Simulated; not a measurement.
**Ag2AsI: what a guessed cell relaxes into**

Where does this trial cell of Ag2AsI go when cell and atoms are let free?

Program: an electronic-structure code. Level of theory: DFT PBE, scalar-relativistic, plane waves, PAW. These are calculated values, not measurements.

### Step 1. The system as given

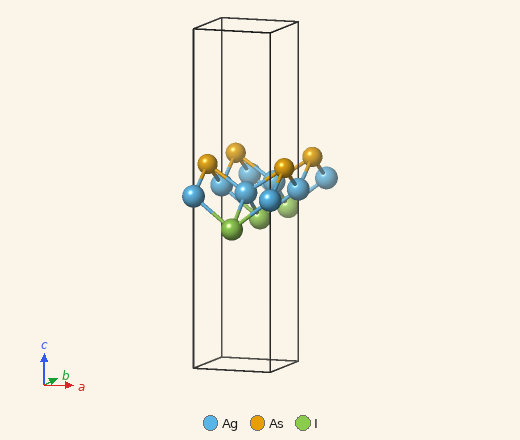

Start, viewed slightly off an axis; silver blue, arsenic amber, iodine green. 1×2×1 cells are drawn. Atoms on the faces are drawn again on the opposite ones.

Structure file:

```
CELL_PARAMETERS angstrom
4.28236 0.00000 0.00000
0.00000 4.28236 0.00000
0.00000 0.00000 18.00000
ATOMIC_POSITIONS crystal
Ag 0.00000 0.00000 0.50667
Ag 0.50000 0.50000 0.50667
As 0.00000 0.50000 0.58519
I 0.50000 0.00000 0.41481
```

The cell is invented: Janus sheet modelled on a layer of CuBr, with I on the Br sites and Ag on the Cu sites. The dimensions are guesses.

It is a sheet, periodic along a and b, with vacuum along c; volumes and pressures of the box carry no meaning, and space groups named for it are those of the box.

### Step 2. A first look at the guess

input.yaml

```yaml
crystal:
  lattice:
    - [4.28236155, 0.0, 0.0]
    - [0.0, 4.28236155, 0.0]
    - [0.0, 0.0, 18.0]
  atoms:
    - { symbol: Ag, position: [0.0, 0.0, 0.50666667] }
    - { symbol: Ag, position: [0.5, 0.5, 0.50666667] }
    - { symbol: As, position: [0.0, 0.5, 0.58518772] }
    - { symbol: I, position: [0.5, 0.0, 0.41481228] }
  periodic: [true, true, false]
basis:
  ecutwfc: 420
kpoints:
  mp_grid: { grid: [4, 4, 1] }
hamiltonian:
  xc: pbe
scf:
  occupations: { method: gaussian, width: 0.1 }
  lower_state_search: "off"
output:
  forces: true
  stress: true
  eigenvalues: true
```

Run with:

```
> dft run input.yaml --threads 1 --pin off --max-ram 2048MiB --backend cpu --events-out ev --progress --plain --runs-dir out
```

What it wrote, cut to the lines that bear on the results:

```text
Warning: crystal.periodic: the lattice vector that does not repeat stood 0.000° off the slab's normal, 18.000 Å along it as the deck builds it. The run solves the slab on a vector along the normal, 29.934 Å long, with every atom where it was (on the deck's vector they left 14.93 Å outside [...]
Warning: RAYON_NUM_THREADS=1 ignored (pool sized by the plan → 1); use --threads N
[...]
Pseudopotentials: kind: paw
Pseudopotential: Ag, paw, valence charge 19, recommended cutoff 420 eV (normal), Ag.paw
Pseudopotential: As, paw, valence charge 15, recommended cutoff 420 eV (normal), As.paw
Pseudopotential: I, paw, valence charge 17, recommended cutoff 420 eV (normal), I.paw
Functional definition: PBE
[...]
Crystal: 4 atoms, lattice volume = 548.939 Å³
[...]
SCF iter  11: F=-27548.581166 eV  HF=-27548.581166 eV  |F-HF|=1.03e-8  |Δ(HF+E_count)|=   2.08e-7  Δρ=1.92e-6  dr2=3.12e-8  ethr=1.43e-10  ⟨swp⟩=24.5  Hψ=1666  notcnv=0
[...]
SCF converged after 11 iterations
Free energy (F): -27548.581166 eV
[...]
E sigma→0 (E₀):  -27548.570711 eV
Entropy (-TS):   -0.020910 eV (-5.228 meV/atom)
Fermi energy:    -5.067125 eV
[...]
--- Forces (eV/Å), atoms counted from 1 ---
  atom   1  Ag     0.00000000     0.00000000     0.97183580
  atom   2  Ag     0.00000000     0.00000000     0.97183580
  atom   3  As    -0.00000000     0.00000000     0.64744832
  atom   4  I     -0.00000000     0.00000000    -2.59100302
[...]
--- 2D stress c σ (N/m, compression-positive) ---
        4.258715       0.000000       0.000000
        0.000000       4.258715       0.000000
        0.000000       0.000000       0.000000
  P = ½ c Tr σ = 4.2587 N/m
--- Band table (eV; the first three rows and the last of 6) ---
[...]
  ° read free of the cell's end (the report's vacuum.weakly_bound_levels)
```

It took 12 s on 1 thread of Arm Neoverse V2, shared host; peak memory 0.61 GiB.

Read-out: largest force 2.59 eV/Å, gap on this mesh none (metal). A guess like this is first relaxed loosely on the coarse mesh.

### Step 3. Rough relaxation on the coarse mesh

input.yaml: that of step 2 with these lines changed.

```diff
@@ -24 +24,6 @@
   eigenvalues: true
+relax:
+  adjacent_minimum: "off"
+  f_tol: 0.04
+  max_steps: 70
+  cell: { stress_2d_tol: 0.16 }
```

Run with:

```
> dft run input.yaml --threads 1 --pin off --max-ram 2048MiB --backend cpu --events-out ev --progress --plain --runs-dir out
```

What it wrote:

```text
Warning: crystal.periodic: the lattice vector that does not repeat stood 0.000° off the slab's normal, 18.000 Å along it as the deck builds it. The run solves the slab on a vector along the normal, 29.934 Å long, with every atom where it was (on the deck's vector they left 14.93 Å outside them, and the widest stretch free of ions among them is 1.65 Å). A fractional position that the run reports is one of the run's cell, which starts as this one, and not of the deck's: it goes into a deck with that cell's vectors. The slab on that cell runs as it stands in a deck that lists each atom with its symbol and moment, types crystal.periodic and leaves out crystal.checkpoint, crystal.saddle_side, crystal.structure_sha256, crystal.space_group, crystal.setting, crystal.reduce_to_primitive, crystal.supercell, crystal.defects and each atom's wyckoff. Where those keys changed the vectors of the plane, lay the indices of each lattice_plane and lattice_line anew on these rows. Along the normal they count this vector already. An outside_sphere can name other atoms there (type this run's as sites). In the order of the run's atom list the slab is: crystal.lattice: [[4.28236155, 0.0, 0.0], [0.0, 4.28236155, 0.0], [0.0, 0.0, 29.93351584]]; position: [0.0, 0.0, 0.3046752045014702]; position: [0.49999999999999994, 0.49999999999999994, 0.3046752045014702]; position: [0.0, 0.49999999999999994, 0.3518924745192912]; position: [0.49999999999999994, 0.0, 0.24944016198800115];
Warning: RAYON_NUM_THREADS=1 ignored (pool sized by the plan → 1); use --threads N
crystal.periodic: the lattice vector that does not repeat stood 0.000° off the slab's normal, 18.000 Å along it as the deck builds it. The run solves the slab on a vector along the normal, 29.934 Å long, with every atom where it was (on the deck's vector they left 14.93 Å outside them, and the widest stretch free of ions among them is 1.65 Å). A fractional position that the run reports is one of the run's cell, which starts as this one, and not of the deck's: it goes into a deck with that cell's vectors. The slab on that cell runs as it stands in a deck that lists each atom with its symbol and moment, types crystal.periodic and leaves out crystal.checkpoint, crystal.saddle_side, crystal.structure_sha256, crystal.space_group, crystal.setting, crystal.reduce_to_primitive, crystal.supercell, crystal.defects and each atom's wyckoff. Where those keys changed the vectors of the plane, lay the indices of each lattice_plane and lattice_line anew on these rows. Along the normal they count this vector already. An outside_sphere can name other atoms there (type this run's as sites). In the order of the run's atom list the slab is: crystal.lattice: [[4.28236155, 0.0, 0.0], [0.0, 4.28236155, 0.0], [0.0, 0.0, 29.93351584]]; position: [0.0, 0.0, 0.3046752045014702]; position: [0.49999999999999994, 0.49999999999999994, 0.3046752045014702]; position: [0.0, 0.49999999999999994, 0.3518924745192912]; position: [0.49999999999999994, 0.0, 0.24944016198800115];
Engine: dft, aarch64-unknown-linux-gnu
[... 5 set-up lines as earlier in the session ...]
  parameter kappa = 0.804
  parameter beta = 0.06672455060314922
  exchange = pbe_x(kappa = kappa, mu = beta*pi^2/3)
  correlation = pbe_c(beta = beta)
Crystal: 4 atoms, lattice volume = 548.939 Å³
Basis set: ecut = 420 eV, 10677 PW (Γ), exchange–correlation on 60×60×432 points (8 copies of the dense FFT grid, shifted against one another)
Bands: 42, of which v1, the nominal top of the filled ones, is band 35 counted from 1 (34 counted from 0)
Symmetry: 8 space group operations
Space group: P4mm (ITA 99), of the structure as read, at distance tolerance 8.2e-5 Å
k-points: 6 of 16
Non-local potential: Ag, projectors of the file, l = 0: 3, l = 1: 2, l = 2: 2, l = 3: 1
Non-local potential: As, projectors of the file, l = 0: 2, l = 1: 2, l = 2: 3, l = 3: 1
Non-local potential: I, projectors of the file, l = 0: 2, l = 1: 2, l = 2: 2, l = 3: 2
PAW form: soft (Blöchl's): semilocal exchange-correlation on the pseudo side does not see the compensation charge
PAW one-centre angular grid: Ag, 590 points (default); XC on 64 Gauss nodes
PAW one-centre angular grid: As, 590 points (default); XC on 64 Gauss nodes
PAW one-centre angular grid: I, 590 points (default); XC on 64 Gauss nodes
Initial density: superposition of atomic densities (neutral atoms: chi_scale 0, normalization atom), corrected by the library's trained network
Initial wavefunctions: pseudopotential atomic-orbital guess
Functional: x = pbe(κ = 0.804, μ = 0.2195149727645171), c = pbe(β = 0.06672455060314922)
SCF iter   1: F=—  HF=-27548.636077 eV  |F-HF|=—  |Δ(HF+E_count)|=         —  Δρ=3.18e-3  dr2=4.11e-1  ethr=1.77e-3  ⟨swp⟩=16.0  Hψ=1667  notcnv=0  defer=5
preconditioner: auto → LDOS  [metal: Δε(μ)=0.050 eV  Ē_g=9.261 eV  σ=0.100 eV  W_gap=0.27  n_scr=70 (ndim 8)  ℏωp=9.2 eV  f_vac=0.791  D(μ)=4.06/eV (n_scr^D=10)  β→1.0]
SCF iter   2: F=—  HF=-27548.591488 eV  |F-HF|=—  |Δ(HF+E_count)|=   4.46e-2  Δρ=2.33e-3  dr2=4.44e-2  ethr=5.87e-4  ⟨swp⟩=4.3  Hψ=508  notcnv=0  defer=14
SCF iter   3: F=—  HF=-27548.585969 eV  |F-HF|=—  |Δ(HF+E_count)|=   5.52e-3  Δρ=9.61e-4  dr2=3.78e-2  ethr=6.34e-5  ⟨swp⟩=3.0  Hψ=477  notcnv=0  defer=14
SCF iter   4: F=—  HF=-27548.582612 eV  |F-HF|=—  |Δ(HF+E_count)|=   3.36e-3  Δρ=4.48e-4  dr2=1.51e-2  ethr=5.41e-5  ⟨swp⟩=1.7  Hψ=270  notcnv=0  defer=14
SCF iter   5: F=—  HF=-27548.581204 eV  |F-HF|=—  |Δ(HF+E_count)|=   1.41e-3  Δρ=2.09e-4  dr2=1.55e-3  ethr=2.15e-5  ⟨swp⟩=2.0  Hψ=301  notcnv=0  defer=14
SCF iter   6: F=—  HF=-27548.581096 eV  |F-HF|=—  |Δ(HF+E_count)|=   1.08e-4  Δρ=1.40e-4  dr2=2.94e-4  ethr=2.21e-6  ⟨swp⟩=2.7  Hψ=348  notcnv=0  defer=14
SCF iter   7: F=—  HF=-27548.581098 eV  |F-HF|=—  |Δ(HF+E_count)|=   1.93e-6  Δρ=8.88e-5  dr2=1.08e-4  ethr=4.20e-7  ⟨swp⟩=2.5  Hψ=416  notcnv=0  defer=14
SCF iter   8: F=—  HF=-27548.581090 eV  |F-HF|=—  |Δ(HF+E_count)|=   7.36e-6  Δρ=4.65e-5  dr2=1.86e-5  ethr=1.54e-7  ⟨swp⟩=3.2  Hψ=432  notcnv=0  defer=14
SCF iter   9: F=—  HF=-27548.581165 eV  |F-HF|=—  |Δ(HF+E_count)|=   7.42e-5  Δρ=1.58e-5  dr2=2.21e-6  ethr=2.66e-8  ⟨swp⟩=2.7  Hψ=472  notcnv=0  defer=14
SCF iter  10: F=—  HF=-27548.581166 eV  |F-HF|=—  |Δ(HF+E_count)|=   1.03e-6  Δρ=6.57e-6  dr2=2.68e-7  ethr=3.16e-9  ⟨swp⟩=3.8  Hψ=572  notcnv=0  defer=14
SCF iter  11: F=-27548.581166 eV  HF=-27548.581166 eV  |F-HF|=4.29e-9  |Δ(HF+E_count)|=   2.23e-7  Δρ=2.08e-6  dr2=3.68e-8  ethr=1.43e-10  ⟨swp⟩=24.7  Hψ=1665  notcnv=0
SCF 1 converged in 11 iterations: F = -27548.581166 eV  dr2 = 3.68e-8
relax step   1: F+E_penalty+E_count = -27548.58116590 eV  Δ(F+E_penalty+E_count) = +0.000e0 eV  max|allowed force component| = 2.591e0 eV/Å  Δτ_max = 0.0000 Å  P = +4.259 N/m  Ω = 548.939 Å³  fix = [c, alpha, beta]  reactions: c +0.000 N/m  (11 SCF iters, dr2 threshold 1.00e-7 eV, accepted)
[... from here on, the SCF cycles and remarks between the steps are left out ...]
relax step   2: F+E_penalty+E_count = -27549.04978475 eV  Δ(F+E_penalty+E_count) = -4.686e-1 eV  max|allowed force component| = 8.551e-1 eV/Å  Δτ_max = 0.1954 Å  P = +1.209 N/m  Ω = 555.408 Å³  energy of the carried Pulay correction = -2.966e-4 eV  fix = [c, alpha, beta]  reactions: c +0.000 N/m  (11 SCF iters, dr2 threshold 4.00e-7 eV, accepted)
relax step   3: F+E_penalty+E_count = -27549.12864725 eV  Δ(F+E_penalty+E_count) = -7.886e-2 eV  max|allowed force component| = 2.415e-1 eV/Å  Δτ_max = 0.1117 Å  P = +0.168 N/m  Ω = 553.241 Å³  energy of the carried Pulay correction = -1.976e-4 eV  fix = [c, alpha, beta]  reactions: c +0.000 N/m  (10 SCF iters, dr2 threshold 4.00e-7 eV, accepted)
relax step   4: F+E_penalty+E_count = -27549.14732635 eV  Δ(F+E_penalty+E_count) = -1.868e-2 eV  max|allowed force component| = 1.213e-1 eV/Å  Δτ_max = 0.0758 Å  P = -0.710 N/m  Ω = 550.138 Å³  energy of the carried Pulay correction = -5.524e-5 eV  fix = [c, alpha, beta]  reactions: c -0.000 N/m  (10 SCF iters, dr2 threshold 4.00e-7 eV, accepted)
relax step   5: F+E_penalty+E_count = -27549.15406237 eV  Δ(F+E_penalty+E_count) = -6.736e-3 eV  max|allowed force component| = 5.730e-1 eV/Å  Δτ_max = 0.1801 Å  P = -1.710 N/m  Ω = 527.288 Å³  energy of the carried Pulay correction = +1.019e-3 eV  fix = [c, alpha, beta]  reactions: c -0.000 N/m  (10 SCF iters, dr2 threshold 4.00e-7 eV, accepted)
relax step   6: F+E_penalty+E_count = -27549.18301013 eV  Δ(F+E_penalty+E_count) = -2.895e-2 eV  max|allowed force component| = 1.402e-1 eV/Å  Δτ_max = 0.0970 Å  P = -0.989 N/m  Ω = 531.606 Å³  energy of the carried Pulay correction = +8.123e-4 eV  fix = [c, alpha, beta]  reactions: c -0.000 N/m  (10 SCF iters, dr2 threshold 4.00e-7 eV, accepted)
relax step   7: F+E_penalty+E_count = -27549.20684487 eV  Δ(F+E_penalty+E_count) = -2.383e-2 eV  max|allowed force component| = 3.236e-2 eV/Å  Δτ_max = 0.0331 Å  P = -0.607 N/m  Ω = 518.095 Å³  energy of the carried Pulay correction = +1.464e-3 eV  fix = [c, alpha, beta]  reactions: c -0.000 N/m  (7 SCF iters, dr2 threshold 4.00e-7 eV, accepted)
relax step   8: F+E_penalty+E_count = -27549.21748708 eV  Δ(F+E_penalty+E_count) = -1.064e-2 eV  max|allowed force component| = 1.417e-2 eV/Å  Δτ_max = 0.0257 Å  P = -0.141 N/m  Ω = 505.166 Å³  energy of the carried Pulay correction = +2.103e-3 eV  fix = [c, alpha, beta]  reactions: c -0.000 N/m  (7 SCF iters, dr2 threshold 4.00e-7 eV, accepted)
relax step   9: F+E_penalty+E_count = -27549.21546605 eV  Δ(F+E_penalty+E_count) = +2.021e-3 eV  max|allowed force component| = 1.386e-2 eV/Å  Δτ_max = 0.0000 Å  P = -0.142 N/m  Ω = 505.166 Å³  fix = [c, alpha, beta]  reactions: c -0.000 N/m  stress off target by 1.42e-1 N/m on what of the cell is left free  SCF on the basis re-selected at this cell (its energy is not comparable with the rows above)  (7 SCF iters)
basis re-selected at this cell: Δ(F+E_penalty+E_count) = +2.021e-3 eV, ΔP = -0.002 N/m vs the last step (what re-selecting the basis moved, of the pressure what is left beyond the Pulay correction that the steps carried, after the strain that the cell walked since its last selection, with what the two solves' SCF thresholds leave and, on support functions, any second-order correction that the steps lacked; it is no measure of the basis error at this ecutwfc). This SCF's stress stands 1.42e-1 N/m from its target on what of the cell is left free (relax.cell.stress_2d_tol is 1.60e-1 N/m) and its largest allowed force component is 1.39e-2 eV/Å (relax.f_tol is 4.00e-2 eV/Å): within both
SCF converged after 7 iterations
Free energy (F): -27549.215466 eV
Harris-Foulkes:  -27549.215466 eV  (|F-HF|=1.28e-9)
Internal energy: -27549.201339 eV  (E = F + TS)
E sigma→0 (E₀):  -27549.208403 eV
Entropy (-TS):   -0.014127 eV (-3.532 meV/atom)
Fermi energy:    -5.594076 eV
--- Per-component energies (eV) ---
  E_band       = -2348.400975
  E_kinetic    = 1342.351947
  E_local      = -164246.471029  (includes V_loc(G=0)·N_el)
  E_nonlocal   = -601.297664
  E_hartree    = 81418.305795
  E_xc         = -574.172161
  E_vxc        = -673.625123  (∫ρ·V_xc dr)
  E_paw        = -14454.571482  (= ΣΔE_a)
  E_vpaw       = -1005.972570  (= ΣTr[D̂ρ^β])
  E_aug_tail   = 0.000671  (compensation charges beyond the density's cutoff)
  E_ewald      = 69566.652583
  E_smearing   = -0.014127  (= −TS)
  E_closure    = 0.000000  (closes the sum)
  Σ components = -27549.215466   (vs F -27549.215466, Δ=0.00e0)
--- Forces (eV/Å), atoms counted from 1 ---
  atom   1  Ag     0.00000000     0.00000000     0.00960544
  atom   2  Ag    -0.00000000    -0.00000000     0.00960544
  atom   3  As     0.00000000    -0.00000000    -0.01386165
  atom   4  I      0.00000000    -0.00000000    -0.00535188
  max |Σ_I F_I| component: 2.66e-6 eV/Å
--- 2D stress c σ (N/m, compression-positive) ---
       -0.142488       0.000000      -0.000000
        0.000000      -0.142488       0.000000
       -0.000000       0.000000      -0.000000
  P = ½ c Tr σ = -0.1425 N/m
--- Band table (eV; the first three rows and the last of 6) ---
  k-point 0: bands = ["-96.9978", "-96.9872", "-60.5718", "-60.5718", "-60.4700", "-60.4559", "-60.3839", "-60.3839", "-49.8833", "-49.8705", "-49.8705", "-49.8329", "-49.8310", "-40.8167", "-40.8134", "-40.7771", "-40.7771", "-40.7592", "-17.7237", "-15.9840", "-10.7251", "-10.6476", "-10.6103", "-10.2356", "-10.2356", "-9.0175", "-9.0175", "-8.9219", "-8.6189", "-8.4656", "-7.8453", "-6.3281", "-6.3281", "-6.0701", "-4.5412", "-4.5412", "-3.0284", "-1.0997 (-1.0999°)", "-0.2413 (-0.2900°)", "-0.0549", "-0.0506", "0.7627"]
[... 3 lines left out ...]
  ° read free of the cell's end (the report's vacuum.weakly_bound_levels)
--- Relaxed structure (8 steps of the walk, 8 accepted, 1 SCFs on fresh bases) ---
  F+E_penalty+E_count = -27549.21546605 eV   max|allowed force component| = 1.386e-2 eV/Å   (the final SCF, on the basis selected at the relaxed cell)
  cell:  # Å, volume = 505.1659 Å³
    - [4.108073091500273, 0.0, -1.5659130206411158e-127]
    - [0.0, 4.108073091500273, 0.0]
    - [-1.0945662027864762e-126, 0.0, 29.93351584]
  atoms:
    - { symbol: Ag, position: [4.8121696788874414e-33, 0.0, 0.3069023126013671] }
    - { symbol: Ag, position: [0.4999999999999999, 0.4999999999999999, 0.3069023126013671] }
    - { symbol: As, position: [4.2724870980776346e-33, 0.4999999999999999, 0.3632315802727973] }
    - { symbol: I, position: [0.4999999999999999, 0.0, 0.2336468400347013] }
```

It took 2 min on 1 thread of Arm Neoverse V2, shared host; peak memory 0.65 GiB.

The steps of the relaxation:

| step | energy from step 1 (eV/cell) | largest force component (eV/Å) | area (Å²) |
| --- | --- | --- | --- |
| 1 | 0.0000 | 2.5910 | 18.339 |
| 2 | -0.4686 | 0.8551 | 18.555 |
| 3 | -0.5475 | 0.2415 | 18.482 |
| 4 | -0.5662 | 0.1213 | 18.379 |
| 5 | -0.5729 | 0.5730 | 17.615 |
| 6 | -0.6018 | 0.1402 | 17.760 |
| 7 | -0.6257 | 0.0324 | 17.308 |
| 8 | -0.6363 | 0.0142 | 16.876 |
| 9 | -0.6343 | 0.0139 | 16.876 |

Step 1 is the start. The plane-wave basis is chosen anew at step 9, where the geometry repeats and the energy can jump. The program itself set the box along c to 29.9 Å, to cut off the images.

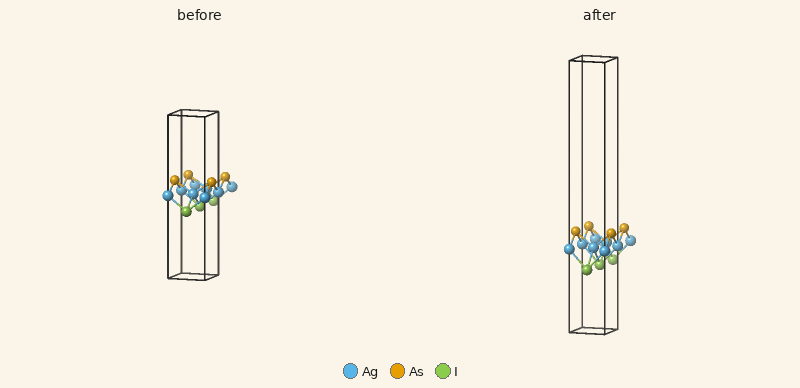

The sheet before (left) and after (right) the relaxation, at one scale.

|  | before | after |
| --- | --- | --- |
| a (Å) | 4.282 | 4.108 |
| b (Å) | 4.282 | 4.108 |
| γ (°) | 90.0 | 90.0 |
| area (Å²/atom) | 4.58 | 4.22 |
| thickness between outermost nuclei (Å) | 3.07 | 3.88 |
| shortest distance (Å) | 2.566 | 2.657 |
| layer group | p4mm (No. 55) | p4mm (No. 55) |

[end of part 1 of 3]
